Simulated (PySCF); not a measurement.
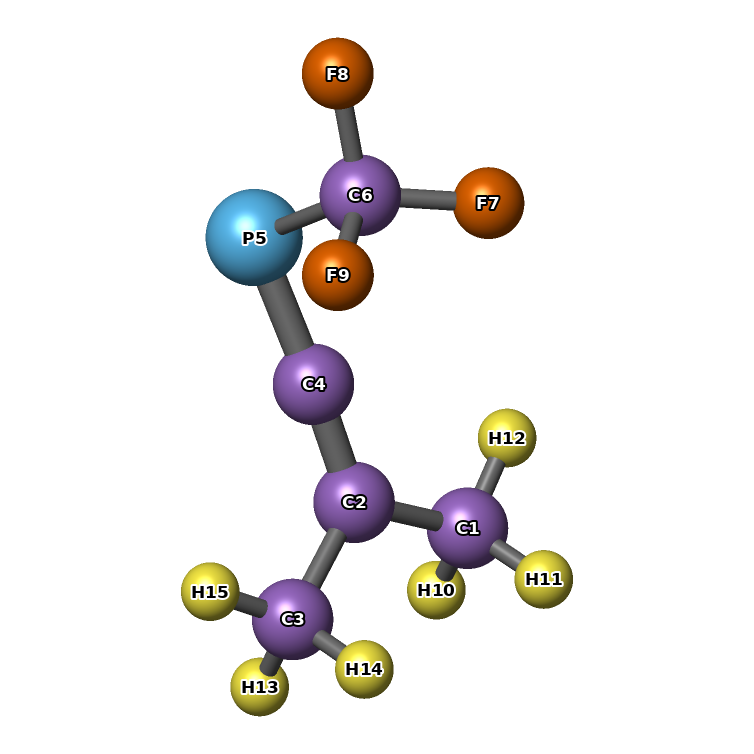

The thickness of each stick grows with its Mayer bond order. The geometry was computed by an optimisation with GFN2-xTB. No frequency run is at hand to confirm it as a minimum. Level of theory: PBE0/pcSseg-1 (PySCF 2.14.0).

### Which bond has the lowest Mayer bond order?

P5–C6, 0.83, at 1.922 Å.

List the Mayer bond orders of C1–C2, C1–H10, C1–H11, C1–H12, C2–C3, C2–C4, C3–H13, C3–H14, C3–H15, C4–P5, P5–C6, C6–F7, C6–F8, C6–F9. Atoms whose distances differ by more than 0.02 Å in this geometry are listed apart.

```
  bond  Mayer order  length (Å)
 C1–C2         1.07       1.500
C1–H10         0.94       1.089
C1–H11         0.94       1.089
C1–H12         0.96       1.086
 C2–C3         1.07       1.500
 C2–C4         1.77       1.302
C3–H13         0.94       1.089
C3–H14         0.94       1.089
C3–H15         0.96       1.086
 C4–P5         1.83       1.636
 P5–C6         0.83       1.922
 C6–F7         0.98       1.343
 C6–F8         0.99       1.341
 C6–F9         0.98       1.343
```

The geometry is semi-empirical. Around P such bond lengths and angles can be off by a tenth of an ångström or more and by several degrees, and values that hang on the shape move with them.

Timing: the PBE0/pcSseg-1 NMR shielding run behind this (15 atoms in its input) took 28 s on one thread of Arm Neoverse V2, with a peak memory of 0.89 GiB. The host was shared with other jobs.
